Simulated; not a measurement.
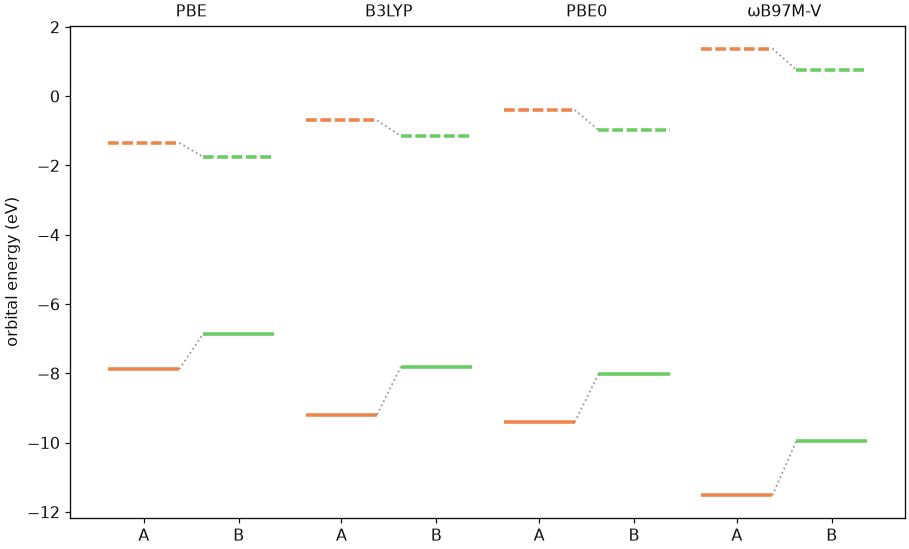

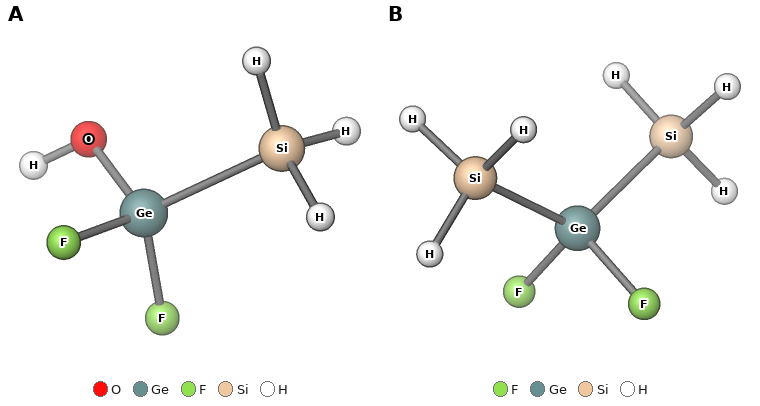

One change: A, GeSiH₄OF₂ (SMILES [OH][Ge]([F])([F])[SiH3]), becomes B, GeSi₂H₆F₂ (SMILES [F][Ge]([F])([SiH3])[SiH3]). OH on Ge is replaced by SiH₃. HOMO (solid) and LUMO (dashed) computed in def2-TZVPP at PBE0-D4/def2-TZVP geometries, both minima by their frequencies, gas phase. Empty levels above zero depend strongly on the basis.

**What does the change do to HOMO and LUMO?**

PBE: the HOMO rises by 1.02 eV, the LUMO falls by 0.40 eV, and the separation goes from 6.53 to 5.11 eV. B3LYP: the HOMO rises by 1.38 eV, the LUMO falls by 0.44 eV, and the separation goes from 8.49 to 6.67 eV. PBE0: the HOMO rises by 1.39 eV, the LUMO falls by 0.58 eV, and the separation goes from 9.01 to 7.04 eV. ωB97M-V: the HOMO rises by 1.56 eV, the LUMO falls by 0.61 eV, and the separation goes from 12.90 to 10.73 eV.

**Do the functionals agree on the effect?**

They agree on the direction for both levels; the HOMO shift lies between 1.02 and 1.56 eV and the LUMO shift between −0.61 and −0.40 eV, while the separations themselves differ by up to 6.4 eV between functionals.
